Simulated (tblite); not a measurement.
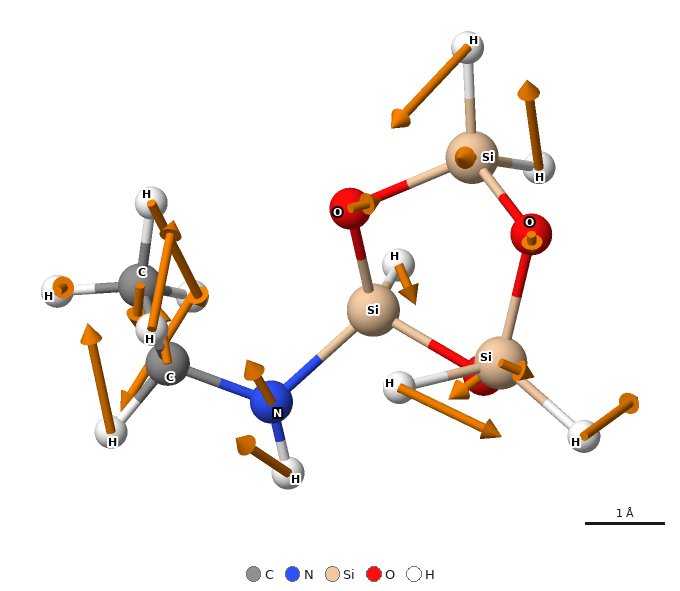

This is a relaxation of C₂H₁₁NO₃Si₃. The starting structure is drawn; orange arrows show the displacements, at their true length. The two geometries are superimposed by the best rigid fit.

A ball-and-stick model, seen at a tilt.

Theory: GFN2-xTB geometry optimisation, gas phase (tblite 0.8.0). 

### Atoms of which element are displaced furthest, and by how much?

Hydrogen: up to 2.08 Å, against 0.80 Å for nitrogen.

### What happened in the run?

Over 182 geometry steps the energy falls by 48.5 kcal/mol. The atom that moves furthest after the best rigid fit is an H atom (2.08 Å). Largest moves by element: H 2.08 Å, N 0.80 Å, C 0.78 Å, O 0.62 Å, Si 0.53 Å. Some distances before and after: O–Si 1.730 → 1.624 Å, O–Si 1.704 → 1.619 Å, O–Si 1.679 → 1.626 Å, N–Si 1.756 → 1.708 Å. Among the angles between lasting bonds that change: Si–O–Si 105.8° → 131.0°, Si–O–Si 106.3° → 129.6°, Si–O–Si 112.0° → 129.0°. Groups turn about O–Si by about 85°, O–Si by about 75°, O–Si by about 50°.

Cost: the GFN2-xTB geometry optimisation behind this (20 atoms in its input) took 3.4 s of wall time on one thread of Arm Neoverse N1, with a peak memory of 0.18 GiB. The host was shared with other jobs.
